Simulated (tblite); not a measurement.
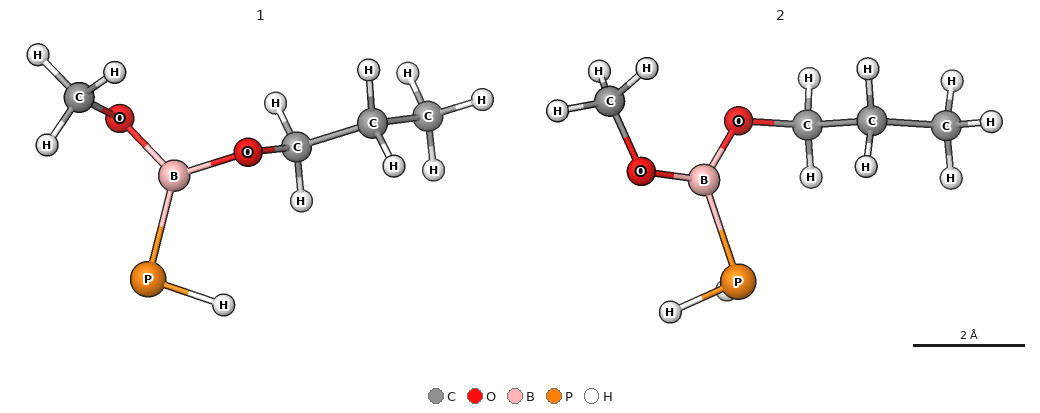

Two geometries of C$_{4}$H$_{12}$BO$_{2}$P, drawn at one scale. One is the start of a relaxation, the other its converged end. Style: ball-and-stick. Shown at a tilt.

Method: GFN2-xTB geometry optimisation, gas phase (tblite). 

> Which geometry has the lower energy?

Structure 2 is the relaxed one. The largest move after the best rigid fit is that of an H atom, 1.82 Å. Largest moves by element: H 1.82 Å, O 1.45 Å, P 1.26 Å, C 0.73 Å, B 0.20 Å. Some distances before and after: B–O 1.482 → 1.346 Å, H–P 1.462 → 1.384 Å, H–P 1.448 → 1.378 Å, C–H 1.131 → 1.093 Å. Among the angles between lasting bonds that change: B–O–C 107.9° → 122.9°, C–O–B 109.5° → 123.5°, P–B–O 119.8° → 113.8°. Groups turn about C–O by about 125°, B–O by about 95°, C–O by about 95°. Over 158 geometry steps the energy falls by 170.6 kJ/mol.

Time and hardware: the GFN2-xTB geometry optimisation behind this (20 atoms in its input) took 2.2 s of wall time on one thread of Arm Neoverse N1, with a peak memory of 0.18 GiB. The host was shared with other jobs, which can slow a run.
